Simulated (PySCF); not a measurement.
Geometry relaxation, with input and output: BH₂F (charge −1)

System: BH₂F, charge −1, multiplicity 2.
Method: BP86/def2-SVP, UKS (PySCF 2.14.0).

The geometry comes from this level: GFN2-xTB. Figures and captions count atoms from 1; the log counts them from 0 in places.

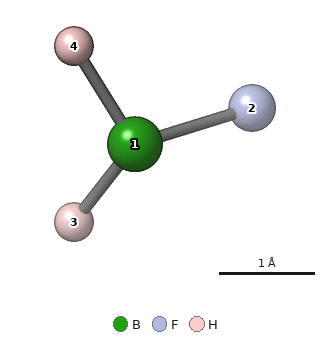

**Figure 1.** The input geometry (ball-and-stick view, seen at a tilt; atoms are numbered from 1 in the order of the input).

Input file (job.py):
```python
from pyscf import gto, dft
from pyscf.geomopt.geometric_solver import kernel as optimise

mol = gto.M(
    atom='geometry.xyz',
    charge=-1,
    max_memory=1860,
    basis='def2-svp',
    spin=1,
    verbose=3,
)

mf = dft.UKS(mol)
mf.xc = 'bp86'
mf.grids.level = 4
mf.conv_tol = 1e-10
converged, mol_eq = optimise(mf, maxsteps=60, convergence_set='GAU_TIGHT')
print('converged:', converged)
print(mol_eq.tostring())

mf.reset(mol_eq)
mol = mol_eq
mf.kernel()
if not mf.converged:
    mf = mf.newton().run(mf.mo_coeff, mf.mo_occ)
etot = mf.e_tot
print('Final energy', etot)
```

File geometry.xyz:
```
4
BFH2
B     -0.086340     0.304430     0.102380
F      1.031910    -0.468820     0.732960
H     -1.140340    -0.333670     0.256190
H      0.194760     0.498060    -1.091520
```

Run as:
```bash
OMP_NUM_THREADS=1 python job.py
```

What the program printed:
```
#|     Arguments passed to driver run_optimizer():      |#
convergence_set           GAU_TIGHT
customengine              <pyscf.geomopt.geometric_solver.PySCFEngine object>
maxiter                   60
----------------------------------------------------------
Custom engine selected.
Bonds will be generated from interatomic distances less than 1.20 times sum of covalent radii
12 internal coordinates being used (instead of 12 Cartesians)
Internal coordinate system (atoms numbered from 1):
Distance 1-2
Distance 1-3
Distance 1-4
Angle 2-1-3
Angle 2-1-4
Angle 3-1-4
Translation-X 1-4
Translation-Y 1-4
Translation-Z 1-4
Rotation-A 1-4
Rotation-B 1-4
Rotation-C 1-4
<class 'geometric.internal.Distance'> : 3
<class 'geometric.internal.Angle'> : 3
<class 'geometric.internal.TranslationX'> : 1
<class 'geometric.internal.TranslationY'> : 1
<class 'geometric.internal.TranslationZ'> : 1
<class 'geometric.internal.RotationA'> : 1
<class 'geometric.internal.RotationB'> : 1
<class 'geometric.internal.RotationC'> : 1
> ===== Optimization Info: ====
> Job type: Energy minimization
> Maximum number of optimization cycles: 60
> Initial / maximum trust radius (Angstrom): 0.100 / 0.300
> Convergence Criteria:
> Will converge when all 5 criteria are reached:
>  |Delta-E| < 1.00e-06
>  RMS-Grad  < 1.00e-05
>  Max-Grad  < 1.50e-05
>  RMS-Disp  < 4.00e-05
>  Max-Disp  < 6.00e-05
> === End Optimization Info ===

Geometry optimization cycle 1
Cartesian coordinates (Angstrom)
 Atom        New coordinates             dX        dY        dZ
   B  -0.086340   0.304430   0.102380    0.000000  0.000000  0.000000
   F   1.031910  -0.468820   0.732960    0.000000  0.000000  0.000000
   H  -1.140340  -0.333670   0.256190    0.000000  0.000000  0.000000
   H   0.194760   0.498060  -1.091520    0.000000  0.000000  0.000000

WARN: Mole.unit (angstrom) is changed to Bohr

WARN: HOMO -0.149091688979923 >= LUMO -0.149091688979922

converged SCF energy = -125.776713378504  <S^2> = 0.75154846  2S+1 = 2.0015479
--------------- UKS_Scanner gradients ---------------
         x                y                z
0 B    -0.0253760398     0.0257302816    -0.0092295011
1 F     0.0135600482    -0.0153125057     0.0039832056
2 H     0.0100198912    -0.0026342594    -0.0015310783
3 H     0.0017790858    -0.0077678451     0.0067711010
----------------------------------------------
cycle 1: E = -125.776713379  dE = -125.777  norm(grad) = 0.0452153
Step    0 : Gradient = 2.261e-02/3.730e-02 (rms/max) Energy = -125.7767133785
Hessian Eigenvalues: 5.00000e-02 5.00000e-02 5.00000e-02 ... 2.18535e-01 2.18575e-01 3.25166e-01

Geometry optimization cycle 2
Cartesian coordinates (Angstrom)
 Atom        New coordinates             dX        dY        dZ
   B  -0.055469   0.188065   0.061118    0.030871 -0.116365 -0.041262
   F   1.058851  -0.444535   0.774605    0.026941  0.024285  0.041645
   H  -1.193898  -0.303543   0.281372   -0.053558  0.030127  0.025182
   H   0.191226   0.559349  -1.116819   -0.003534  0.061289 -0.025299
converged SCF energy = -125.779878122014  <S^2> = 0.75210641  2S+1 = 2.0021053
--------------- UKS_Scanner gradients ---------------
         x                y                z
0 B    -0.0071067885     0.0009503976    -0.0064471143
1 F     0.0115806495    -0.0047904960     0.0085246278
2 H    -0.0033946858     0.0012094353     0.0001216905
3 H    -0.0010966135     0.0026411850    -0.0022003409
----------------------------------------------
cycle 2: E = -125.779878122  dE = -0.00316474  norm(grad) = 0.0186742
Step    1 : Displace = 8.376e-02/1.271e-01 (rms/max) Trust = 1.000e-01 (=) Grad = 9.337e-03/1.516e-02 (rms/max) E (change) = -125.7798781220 (-3.165e-03) Quality = 0.831
Hessian Eigenvalues: 4.99998e-02 5.00000e-02 5.00000e-02 ... 2.18555e-01 2.18874e-01 3.28751e-01

Geometry optimization cycle 3
Cartesian coordinates (Angstrom)
 Atom        New coordinates             dX        dY        dZ
   B  -0.056005   0.216239   0.077898   -0.000536  0.028175  0.016780
   F   1.035956  -0.443621   0.752261   -0.022895  0.000914 -0.022343
   H  -1.176731  -0.315165   0.279101    0.017167 -0.011622 -0.002272
   H   0.198169   0.541445  -1.108913    0.006944 -0.017904  0.007906
converged SCF energy = -125.780618126549  <S^2> = 0.75183533  2S+1 = 2.0018345
--------------- UKS_Scanner gradients ---------------
         x                y                z
0 B    -0.0034438025     0.0015576987    -0.0024486999
1 F     0.0027653664    -0.0016821760     0.0017033655
2 H     0.0003858312     0.0000974027     0.0003190055
3 H     0.0002841181     0.0000315396     0.0004262010
----------------------------------------------
cycle 3: E = -125.780618127  dE = -0.000740005  norm(grad) = 0.00584673
Step    2 : Displace = 2.723e-02/3.292e-02 (rms/max) Trust = 1.414e-01 (+) Grad = 2.923e-03/4.504e-03 (rms/max) E (change) = -125.7806181265 (-7.400e-04) Quality = 1.136
Hessian Eigenvalues: 4.99993e-02 5.00000e-02 5.00000e-02 ... 2.08373e-01 2.18555e-01 3.01409e-01

Geometry optimization cycle 4
Cartesian coordinates (Angstrom)
 Atom        New coordinates             dX        dY        dZ
   B  -0.052755   0.215281   0.080454    0.003250 -0.000959  0.002556
   F   1.032077  -0.441559   0.749517   -0.003880  0.002062 -0.002744
   H  -1.175656  -0.315569   0.278756    0.001075 -0.000404 -0.000345
   H   0.198202   0.540481  -1.108362    0.000032 -0.000964  0.000551
converged SCF energy = -125.780652030442  <S^2> = 0.75181813  2S+1 = 2.0018173
--------------- UKS_Scanner gradients ---------------
         x                y                z
0 B    -0.0001670516    -0.0002732339    -0.0003337130
1 F    -0.0003843883     0.0002089431    -0.0002486670
2 H     0.0002852597     0.0000434340     0.0002757171
3 H     0.0002581737     0.0000248312     0.0003064775
----------------------------------------------
cycle 4: E = -125.78065203  dE = -3.39039e-05  norm(grad) = 0.000887498
Step    3 : Displace = 3.442e-03/5.286e-03 (rms/max) Trust = 2.000e-01 (+) Grad = 4.437e-04/5.032e-04 (rms/max) E (change) = -125.7806520304 (-3.390e-05) Quality = 0.961
Hessian Eigenvalues: 4.99936e-02 5.00000e-02 5.00000e-02 ... 2.18555e-01 2.36138e-01 3.24208e-01

Geometry optimization cycle 5
Cartesian coordinates (Angstrom)
 Atom        New coordinates             dX        dY        dZ
   B  -0.052071   0.216404   0.081772    0.000684  0.001123  0.001318
   F   1.033016  -0.442137   0.749954    0.000939 -0.000578  0.000437
   H  -1.175586  -0.315514   0.277221    0.000071  0.000054 -0.001535
   H   0.196847   0.539713  -1.108575   -0.001355 -0.000768 -0.000213
converged SCF energy = -125.780655122727  <S^2> = 0.751811  2S+1 = 2.0018102
--------------- UKS_Scanner gradients ---------------
         x                y                z
0 B    -0.0001682835    -0.0000443125    -0.0001929610
1 F    -0.0001127622     0.0000437427    -0.0000817384
2 H     0.0001396295     0.0000047110     0.0001326804
3 H     0.0001335926    -0.0000004971     0.0001414119
----------------------------------------------
cycle 5: E = -125.780655123  dE = -3.09228e-06  norm(grad) = 0.000404715
Step    4 : Displace = 1.554e-03/1.862e-03 (rms/max) Trust = 2.828e-01 (+) Grad = 2.024e-04/2.598e-04 (rms/max) E (change) = -125.7806551227 (-3.092e-06) Quality = 1.431
Hessian Eigenvalues: 4.98465e-02 5.00000e-02 5.00000e-02 ... 2.18555e-01 2.38916e-01 3.01219e-01

Geometry optimization cycle 6
Cartesian coordinates (Angstrom)
 Atom        New coordinates             dX        dY        dZ
   B  -0.051202   0.216908   0.082851    0.000869  0.000503  0.001079
   F   1.033893  -0.442531   0.750342    0.000877 -0.000394  0.000388
   H  -1.175500  -0.315365   0.275954    0.000086  0.000149 -0.001267
   H   0.195633   0.539164  -1.108729   -0.001214 -0.000549 -0.000154
converged SCF energy = -125.780655930835  <S^2> = 0.75180654  2S+1 = 2.0018057
--------------- UKS_Scanner gradients ---------------
         x                y                z
0 B    -0.0000055903     0.0000087737     0.0000010700
1 F     0.0000000796    -0.0000017275     0.0000019701
2 H    -0.0000053624    -0.0000038248     0.0000012354
3 H     0.0000031287     0.0000002105    -0.0000051044
----------------------------------------------
cycle 6: E = -125.780655931  dE = -8.08107e-07  norm(grad) = 1.40372e-05
Step    5 : Displace = 1.279e-03/1.408e-03 (rms/max) Trust = 3.000e-01 (+) Grad = 7.019e-06/1.046e-05 (rms/max) E (change) = -125.7806559308 (-8.081e-07) Quality = 0.990
Hessian Eigenvalues: 4.93748e-02 5.00000e-02 5.00000e-02 ... 2.18555e-01 2.40021e-01 3.00926e-01

Geometry optimization cycle 7
Cartesian coordinates (Angstrom)
 Atom        New coordinates             dX        dY        dZ
   B  -0.051105   0.216844   0.082861    0.000097 -0.000063  0.000010
   F   1.034015  -0.442576   0.750310    0.000121 -0.000045 -0.000032
   H  -1.175404  -0.315387   0.275993    0.000096 -0.000023  0.000040
   H   0.195650   0.539149  -1.108711    0.000016 -0.000016  0.000019
converged SCF energy = -125.78065593139  <S^2> = 0.75180663  2S+1 = 2.0018058
--------------- UKS_Scanner gradients ---------------
         x                y                z
0 B    -0.0000017376     0.0000018718     0.0000004934
1 F    -0.0000020739     0.0000013003     0.0000017157
2 H    -0.0000035357    -0.0000002052    -0.0000011143
3 H    -0.0000004115     0.0000004423    -0.0000019072
----------------------------------------------
cycle 7: E = -125.780655931  dE = -5.55417e-10  norm(grad) = 5.78699e-06
```

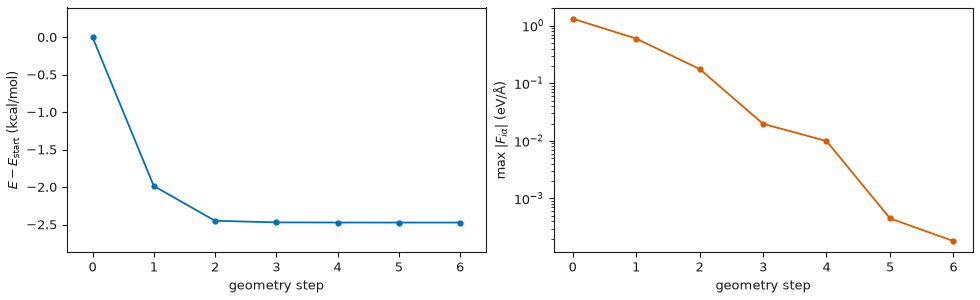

**Figure 2.** Progress of the relaxation, step by step (steps are counted from 0).

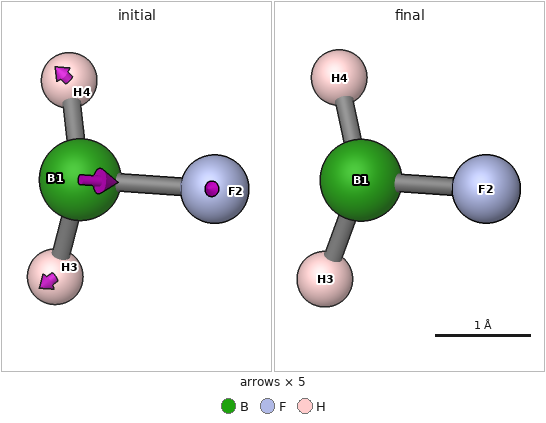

**Figure 3.** Before (left) and after (right) the relaxation, at one scale (ball-and-stick view, seen at a tilt). The pink arrows give the displacements, magnified 5 times. The largest move after the best rigid fit is that of B1, 0.096 Å. By element the largest moves are B 0.096 Å, H 0.045 Å, F 0.032 Å. Among the contacts that change: B1–F2 1.499 → 1.435 Å, B1–H3 1.242 → 1.259 Å. Among the angles that change: F2–B1–H3 108.4° → 114.2°, H3–B1–H4 113.0° → 115.4°. The energy falls by 2.47 kcal/mol in 6 geometry steps. The largest force component goes from 1.3 to 0.00018 eV/Å. (Atoms are counted from 1 in the order of the input.)

```
Step    6 : Displace = 2.201e-05/2.775e-05 (rms/max) Trust = 3.000e-01 (=) Grad = 2.893e-06/3.713e-06 (rms/max) E (change) = -125.7806559314 (-5.554e-10) Quality = 0.395
Hessian Eigenvalues: 4.93748e-02 5.00000e-02 5.00000e-02 ... 2.18555e-01 2.40021e-01 3.00926e-01
Converged! =D

converged: True
B          -0.05110513        0.21684437        0.08286081
F           1.03401455       -0.44257612        0.75030971
H          -1.17540351       -0.31538742        0.27599341
H           0.19564953        0.53914890       -1.10871068

WARN: HOMO -0.134853201203571 >= LUMO -0.134853201203571

converged SCF energy = -125.780655931389  <S^2> = 0.7518066  2S+1 = 2.0018058
Final energy -125.78065593138922
```

Trajectory as extended XYZ (Å, eV, eV/Å), 7 frames, from step=0 to step=6:
```
4
Properties=species:S:1:pos:R:3:forces:R:3 step=0 energy=-3422.55873
B    -0.0863    0.3044    0.1024    1.3049  -1.3231   0.4746
F     1.0319   -0.4688    0.7330   -0.6973   0.7874  -0.2048
H    -1.1403   -0.3337    0.2562   -0.5152   0.1355   0.0787
H     0.1948    0.4981   -1.0915   -0.0915   0.3994  -0.3482
4
Properties=species:S:1:pos:R:3:forces:R:3 step=1 energy=-3422.64485
B    -0.0555    0.1881    0.0611    0.3654  -0.0489   0.3315
F     1.0589   -0.4445    0.7746   -0.5955   0.2463  -0.4384
H    -1.1939   -0.3035    0.2814    0.1746  -0.0622  -0.0063
H     0.1912    0.5593   -1.1168    0.0564  -0.1358   0.1131
4
Properties=species:S:1:pos:R:3:forces:R:3 step=2 energy=-3422.66498
B    -0.0560    0.2162    0.0779    0.1771  -0.0801   0.1259
F     1.0360   -0.4436    0.7523   -0.1422   0.0865  -0.0876
H    -1.1767   -0.3152    0.2791   -0.0198  -0.0050  -0.0164
H     0.1982    0.5414   -1.1089   -0.0146  -0.0016  -0.0219
4
Properties=species:S:1:pos:R:3:forces:R:3 step=3 energy=-3422.66590
B    -0.0528    0.2153    0.0805    0.0086   0.0140   0.0172
F     1.0321   -0.4416    0.7495    0.0198  -0.0107   0.0128
H    -1.1757   -0.3156    0.2788   -0.0147  -0.0022  -0.0142
H     0.1982    0.5405   -1.1084   -0.0133  -0.0013  -0.0158
4
Properties=species:S:1:pos:R:3:forces:R:3 step=4 energy=-3422.66599
B    -0.0521    0.2164    0.0818    0.0087   0.0023   0.0099
F     1.0330   -0.4421    0.7500    0.0058  -0.0022   0.0042
H    -1.1756   -0.3155    0.2772   -0.0072  -0.0002  -0.0068
H     0.1968    0.5397   -1.1086   -0.0069   0.0000  -0.0073
4
Properties=species:S:1:pos:R:3:forces:R:3 step=5 energy=-3422.66601
B    -0.0512    0.2169    0.0829    0.0003  -0.0005  -0.0001
F     1.0339   -0.4425    0.7503    0.0000   0.0001  -0.0001
H    -1.1755   -0.3154    0.2760    0.0003   0.0002  -0.0001
H     0.1956    0.5392   -1.1087   -0.0002   0.0000   0.0003
4
Properties=species:S:1:pos:R:3:forces:R:3 step=6 energy=-3422.66601
B    -0.0511    0.2168    0.0829    0.0001  -0.0001   0.0000
F     1.0340   -0.4426    0.7503    0.0001  -0.0001  -0.0001
H    -1.1754   -0.3154    0.2760    0.0002   0.0000   0.0001
H     0.1956    0.5391   -1.1087    0.0000   0.0000   0.0001
```

Summary:

| quantity | value |
| --- | --- |
| outcome | converged |
| total energy | −125.780656 hartree |
| basis functions | 38 |
| ⟨S²⟩ | 0.752 |
| hardware | 1 thread of Arm Neoverse V1, 24 GiB of memory available, shared host |
| wall time | 26 s |
| peak memory | 0.45 GiB |

Remarks:

Also noted for this run: dipole of an ion depends on the origin.
